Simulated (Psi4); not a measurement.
**SiH$_{2}$OF$_{2}$: single-point calculation**

The run: single-point calculation of SiH$_{2}$OF$_{2}$. Method and program: MP2/cc-pVTZ, RHF (Psi4 1.11).

The geometry comes from this level: PBE0-D4/def2-TZVP.

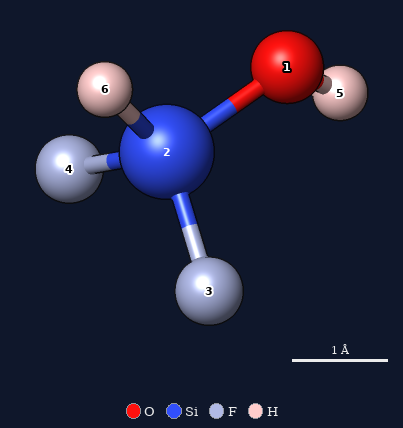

*The structure as given in the input (ball-and-stick view, seen at a tilt; atoms are numbered from 1 in the order of the input).*

Bond lengths as drawn: F–Si 1.58 Å, H–O 0.96 Å, H–Si 1.46 Å and O–Si 1.61 Å.

### The input (run.py)
```python
import psi4

psi4.set_memory('1600 MB')
psi4.set_num_threads(1)
psi4.core.set_output_file('run.log', False)

geom = psi4.geometry("""
0 1
O      0.027700     1.137900    -0.556400
Si     0.121400    -0.236200     0.285200
F      0.731800    -1.405100    -0.592400
F     -1.315500    -0.739700     0.722100
H     -0.477400     1.183000    -1.369500
H      0.954100    -0.003800     1.464900
symmetry c1
""")

psi4.set_options({
    'basis': 'cc-pVTZ',
    'scf_type': 'df',
    'num_frozen_docc': 8,
    'damping_percentage': 30,
})

e = psi4.energy("mp2", molecule=geom)
print('E =', round(e, 9))
```

Hardware: 1 thread of AMD EPYC (Zen 3), 24 GiB of memory available, shared host.

Launch command:
```bash
python run.py
```

### Log
```
=> Loading Basis Set <=

    Name: CC-PVTZ
    Role: ORBITAL
    Keyword: BASIS

         ---------------------------------------------------------
                                   SCF
                              RHF Reference
                        1 Threads,   1525 MiB Core
         ---------------------------------------------------------

  ==> Geometry <==

    Molecular point group: c1
    Full point group: C1

    Geometry (in Angstrom), charge = 0, multiplicity = 1:

       Center              X                  Y                   Z               Mass
    ------------   -----------------  -----------------  -----------------  -----------------
         O            0.108304111898     1.470901350789    -0.575923749077    15.994914619570
         SI           0.202004111898     0.096801350789     0.265676250923    27.976926534650
         F            0.812404111898    -1.072098649211    -0.611923749077    18.998403162730
         F           -1.234895888102    -0.406698649211     0.702576250923    18.998403162730
         H           -0.396795888102     1.516001350789    -1.389023749077     1.007825032230
         H            1.034704111898     0.329201350789     1.445376250923     1.007825032230

  Running in c1 symmetry.

  Rotational constants: A =      0.23987  B =      0.22862  C =      0.13559 [cm^-1]
  Rotational constants: A =   7191.16528  B =   6853.78269  C =   4064.84234 [MHz]
  Nuclear repulsion =  188.413949648360358

  Charge       = 0
  Multiplicity = 1
  Electrons    = 42
  Nalpha       = 21
  Nbeta        = 21

  ==> Algorithm <==

  SCF Algorithm Type is DF.
  DIIS enabled.
  MOM disabled.
  Fractional occupation disabled.
  Guess Type is SAD.
  Energy threshold   = 1.00e-08
  Density threshold  = 1.00e-08
  Integral threshold = 1.00e-12

  ==> Primary Basis <==

  Basis Set: CC-PVTZ
    Blend: CC-PVTZ
    Number of shells: 54
    Number of basis functions: 152
    Number of Cartesian functions: 174
    Spherical Harmonics?: true
    Max angular momentum: 3

   => Loading Basis Set <=

    Name: (CC-PVTZ AUX)
    Role: JKFIT
    Keyword: DF_BASIS_SCF

  ==> Integral Setup <==

  DFHelper Memory: AOs need 0.077 GiB; user supplied 1.118 GiB.
  SCF_SUBTYPE=INCORE selected. In-core MEM_DF algorithm will be used.
  Using in-core AOs.

  ==> MemDFJK: Density-Fitted J/K Matrices <==

    J tasked:                   Yes
    K tasked:                   Yes
    wK tasked:                   No
    Memory [MiB]:              1144
    Algorithm:                 Core
    Schwarz Cutoff:           1E-12
    Mask sparsity (%):       1.0561
    Fitting Condition:        1E-10

   => Auxiliary Basis Set <=

  Basis Set: (CC-PVTZ AUX)
    Blend: CC-PVTZ-JKFIT
    Number of shells: 132
    Number of basis functions: 418
    Number of Cartesian functions: 503
    Spherical Harmonics?: true
    Max angular momentum: 4

  Minimum eigenvalue in the overlap matrix is 1.8027268868E-03.
  Reciprocal condition number of the overlap matrix is 3.5385035329E-04.
    Using symmetric orthogonalization.

  ==> Pre-Iterations <==

  SCF Guess: Superposition of Atomic Densities via on-the-fly atomic UHF (no occupation information).

   -------------------------
    Irrep   Nso     Nmo
   -------------------------
     A        152     152
   -------------------------
    Total     152     152
   -------------------------

  ==> Iterations <==

                           Total Energy        Delta E     RMS |[F,P]|

   @DF-RHF iter SAD:  -563.13505474501630   -5.63135e+02   0.00000e+00
   @DF-RHF iter   1:  -564.04643268645555   -9.11378e-01   3.79794e-03 ADIIS/DIIS
   @DF-RHF iter   2:  -564.12333591489551   -7.69032e-02   2.41218e-03 ADIIS/DIIS/DAMP=30%
   @DF-RHF iter   3:  -563.84937415607703    2.73962e-01   4.33464e-04 ADIIS/DIIS/DAMP=30%
   @DF-RHF iter   4:  -564.12008510731107   -2.70711e-01   4.66546e-04 ADIIS/DIIS/DAMP=30%
   @DF-RHF iter   5:  -564.11027192706308    9.81318e-03   1.53791e-04 ADIIS/DIIS/DAMP=30%
   @DF-RHF iter   6:  -564.14138462861717   -3.11127e-02   7.64520e-05 DIIS/DAMP=30%
   @DF-RHF iter   7:  -564.15376210345107   -1.23775e-02   4.81200e-05 DIIS/DAMP=30%
   @DF-RHF iter   8:  -564.15626830691201   -2.50620e-03   2.49314e-05 DIIS/DAMP=30%
   @DF-RHF iter   9:  -564.15758624020509   -1.31793e-03   8.53220e-06 DIIS/DAMP=30%
   @DF-RHF iter  10:  -564.15962864465905   -2.04240e-03   4.43532e-06 DIIS/DAMP=30%
   @DF-RHF iter  11:  -564.16003344277055   -4.04798e-04   1.28378e-06 DIIS/DAMP=30%
   @DF-RHF iter  12:  -564.16046321345198   -4.29771e-04   6.45569e-07 DIIS/DAMP=30%
   @DF-RHF iter  13:  -564.16054630137103   -8.30879e-05   1.52629e-07 DIIS/DAMP=30%
   @DF-RHF iter  14:  -564.16061422590678   -6.79245e-05   2.59564e-08 DIIS/DAMP=30%
   @DF-RHF iter  15:  -564.16063704741111   -2.28215e-05   2.28517e-08 DIIS/DAMP=30%
   @DF-RHF iter  16:  -564.16064197758760   -4.93018e-06   2.61652e-08 DIIS/DAMP=30%
   @DF-RHF iter  17:  -564.16064572527000   -3.74768e-06   2.86746e-08 DIIS/DAMP=30%
   @DF-RHF iter  18:  -564.16064382512332    1.90015e-06   2.54322e-08 DIIS/DAMP=30%
   @DF-RHF iter  19:  -564.16064359803693    2.27086e-07   2.48139e-08 DIIS/DAMP=30%
   @DF-RHF iter  20:  -564.16064380349803   -2.05461e-07   2.49478e-08 DIIS/DAMP=30%
   @DF-RHF iter  21:  -564.16064389308644   -8.95884e-08   2.50391e-08 DIIS/DAMP=30%
   @DF-RHF iter  22:  -564.16064426960361   -3.76517e-07   2.59883e-08 DIIS/DAMP=30%
   @DF-RHF iter  23:  -564.16064491319094   -6.43587e-07   2.85658e-08 DIIS/DAMP=30%
   @DF-RHF iter  24:  -564.16064417276459    7.40426e-07   2.66824e-08 DIIS/DAMP=30%
   @DF-RHF iter  25:  -564.16064263769476    1.53507e-06   1.36460e-08 DIIS/DAMP=30%
   @DF-RHF iter  26:  -564.16064287895676   -2.41262e-07   5.89876e-09 DIIS/DAMP=30%
   @DF-RHF iter  27:  -564.16064324065212   -3.61695e-07   2.80541e-09 DIIS/DAMP=30%
   @DF-RHF iter  28:  -564.16064373272479   -4.92073e-07   2.74241e-09 DIIS/DAMP=30%
   @DF-RHF iter  29:  -564.16064346862470    2.64100e-07   1.14851e-09 DIIS/DAMP=30%
   @DF-RHF iter  30:  -564.16064372771166   -2.59087e-07   9.30751e-10 DIIS/DAMP=30%
   @DF-RHF iter  31:  -564.16064378673366   -5.90220e-08   6.01244e-10 DIIS/DAMP=30%
   @DF-RHF iter  32:  -564.16064383750006   -5.07664e-08   4.97545e-10 DIIS/DAMP=30%
   @DF-RHF iter  33:  -564.16064389789710   -6.03970e-08   1.07345e-09 DIIS/DAMP=30%
   @DF-RHF iter  34:  -564.16064384956655    4.83305e-08   1.01517e-09 DIIS/DAMP=30%
   @DF-RHF iter  35:  -564.16064380433158    4.52350e-08   3.89632e-10 DIIS/DAMP=30%
   @DF-RHF iter  36:  -564.16064382001537   -1.56838e-08   2.72040e-10 DIIS/DAMP=30%
   @DF-RHF iter  37:  -564.16064382484615   -4.83078e-09   4.66579e-10 DIIS/DAMP=30%
  Energy and wave function converged.

  ==> Post-Iterations <==

    Orbital Energies [Eh]
    ---------------------

    Doubly Occupied:

       1A    -68.868970     2A    -26.300373     3A    -26.300340
       4A    -20.586925     5A     -6.206949     6A     -4.315311
       7A     -4.314995     8A     -4.313791     9A     -1.615593
      10A     -1.594998    11A     -1.376343    12A     -0.816227
      13A     -0.746063    14A     -0.726383    15A     -0.702529
      16A     -0.688039    17A     -0.668388    18A     -0.649879
      19A     -0.581784    20A     -0.550875    21A     -0.542418

    Virtual:

      22A      0.134639    23A      0.183326    24A      0.186914
      25A      0.228344    26A      0.248570    27A      0.287890
      28A      0.389456    29A      0.392172    30A      0.430443
      31A      0.489997    32A      0.495291    33A      0.511255
      34A      0.579162    35A      0.619724    36A      0.677617
      37A      0.690654    38A      0.794693    39A      0.801987
      40A      0.869116    41A      0.928249    42A      0.944617
      43A      0.978943    44A      0.987774    45A      1.018410
      46A      1.064661    47A      1.071749    48A      1.105409
      49A      1.133608    50A      1.167926    51A      1.188888
      52A      1.258791    53A      1.286172    54A      1.306429
      55A      1.312105    56A      1.330118    57A      1.408633
      58A      1.438719    59A      1.477195    60A      1.538254
      61A      1.554640    62A      1.619564    63A      1.646794
      64A      1.757725    65A      1.776295    66A      1.855296
      67A      1.959279    68A      2.086843    69A      2.169083
      70A      2.179331    71A      2.309508    72A      2.348064
      73A      2.385908    74A      2.509822    75A      2.519873
      76A      2.546738    77A      2.665170    78A      2.788081
      79A      2.791190    80A      2.868900    81A      2.893488
      82A      2.913813    83A      2.975260    84A      3.022318
      85A      3.078660    86A      3.207677    87A      3.257398
      88A      3.518478    89A      3.542352    90A      3.660621
      91A      3.661924    92A      3.846449    93A      3.893234
      94A      3.963063    95A      4.014210    96A      4.107991
      97A      4.112508    98A      4.193580    99A      4.294915
     100A      4.303843   101A      4.350925   102A      4.504715
     103A      4.528325   104A      4.804091   105A      4.973560
     106A      5.198255   107A      5.217872   108A      5.234148
     109A      5.244263   110A      5.310152   111A      5.465288
     112A      5.580387   113A      5.639274   114A      5.822620
     115A      5.892955   116A      5.918500   117A      6.000760
     118A      6.932836   119A      7.010308   120A      7.028185
     121A      7.034430   122A      7.116996   123A      7.133412
     124A      7.362683   125A      7.373248   126A      7.382603
     127A      7.385518   128A      7.390491   129A      7.396299
     130A      7.414214   131A      7.427662   132A      7.435560
     133A      7.438158   134A      7.448817   135A      7.452115
     136A      7.489185   137A      7.506483   138A      7.547087
     139A      7.759451   140A      8.911135   141A      8.914885
     142A      8.937782   143A      8.999194   144A      9.212573
     145A      9.229868   146A      9.242862   147A      9.294660
     148A      9.367289   149A      9.374499   150A     11.630035
     151A     11.653966   152A     11.903192

    Final Occupation by Irrep:
              A
    DOCC [    21 ]
    NA   [    21 ]
    NB   [    21 ]

  @DF-RHF Final Energy:  -564.16064382484615

   => Energetics <=

    Nuclear Repulsion Energy =            188.4139496483603580
    One-Electron Energy =               -1160.2148371884695734
    Two-Electron Energy =                 407.6402437152630682
    Total Energy =                       -564.1606438248461473

Computation Completed

Properties will be evaluated at   0.000000,   0.000000,   0.000000 [a0]

Properties computed using the SCF density matrix

 Multipole Moments:

 ------------------------------------------------------------------------------------
     Multipole            Electronic (a.u.)      Nuclear  (a.u.)        Total (a.u.)
 ------------------------------------------------------------------------------------

 L = 1.  Multiply by 2.5417464519 to convert [e a0] to [Debye]
 Dipole X            :         -1.0492800            1.0015033           -0.0477767
 Dipole Y            :         -2.7483586            3.1340290            0.3856704
 Dipole Z            :         -0.2425750           -0.0296639           -0.2722389
 Magnitude           :                                                    0.4744874

 ------------------------------------------------------------------------------------

	total time  =          4 seconds =       0.07 minutes

  //>>>>>>>>>>>>>>>>>>>>>>>>>>>>>>>>>>>//
  //               DFMP2               //
  //<<<<<<<<<<<<<<<<<<<<<<<<<<<<<<<<<<<//

   => Loading Basis Set <=

    Name: (CC-PVTZ AUX)
    Role: RIFIT
    Keyword: DF_BASIS_MP2

	 --------------------------------------------------------
	                          DF-MP2
	      2nd-Order Density-Fitted Moller-Plesset Theory
	              RMP2 Wavefunction,   1 Threads

	 --------------------------------------------------------

   => Auxiliary Basis Set <=

  Basis Set: (CC-PVTZ AUX)
    Blend: CC-PVTZ-RI
    Number of shells: 121
    Number of basis functions: 425
    Number of Cartesian functions: 529
    Spherical Harmonics?: true
    Max angular momentum: 4

	 --------------------------------------------------------
	                 NBF =   152, NAUX =   425
	 --------------------------------------------------------
	   CLASS    FOCC     OCC    AOCC    AVIR     VIR    FVIR
	   PAIRS       8      21      13     131     131       0
	 --------------------------------------------------------

	-----------------------------------------------------------
	 ==================> DF-MP2 Energies <====================
	-----------------------------------------------------------
	 Reference Energy          =    -564.1606438248461473 [Eh]
	 Singles Energy            =      -0.0000000000000000 [Eh]
	 Same-Spin Energy          =      -0.2202646773487834 [Eh]
	 Opposite-Spin Energy      =      -0.6395622588535296 [Eh]
	 Correlation Energy        =      -0.8598269362023130 [Eh]
	 Total Energy              =    -565.0204707610485002 [Eh]
	-----------------------------------------------------------
	 ================> DF-SCS-MP2 Energies <==================
	-----------------------------------------------------------
	 SCS Same-Spin Scale       =       0.3333333333333333 [-]
	 SCS Opposite-Spin Scale   =       1.2000000000000000 [-]
	 SCS Same-Spin Energy      =      -0.0734215591162611 [Eh]
	 SCS Opposite-Spin Energy  =      -0.7674747106242354 [Eh]
	 SCS Correlation Energy    =      -0.8408962697404966 [Eh]
	 SCS Total Energy          =    -565.0015400945866304 [Eh]
	-----------------------------------------------------------

	total time  =          1 seconds =       0.02 minutes
```

### Standard output
```
E = -565.020470761
```

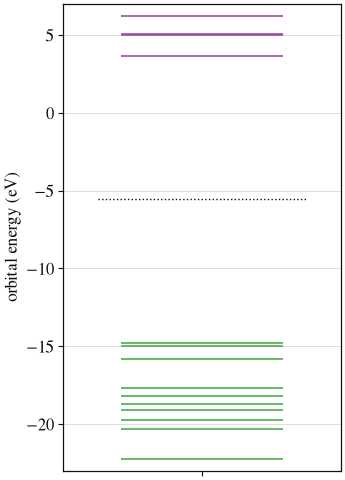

*Orbital energies near the frontier (SCF reference); the dotted line parts filled from empty levels, and levels within 0.02 eV of each other stand side by side.*

Highest filled −14.76 eV, lowest empty 3.66 eV, 18.42 eV apart.

### Summary

```csv
quantity,value
outcome,converged
total energy,−565.020471 hartree
SCF energy,−564.160644 hartree
MP2 energy,−565.020471 hartree
correlation energy,−0.859827 hartree
basis functions,152
HOMO of the SCF reference,−14.76 eV
LUMO of the SCF reference,3.66 eV
wall time,6.6 s
peak memory,0.35 GiB
```
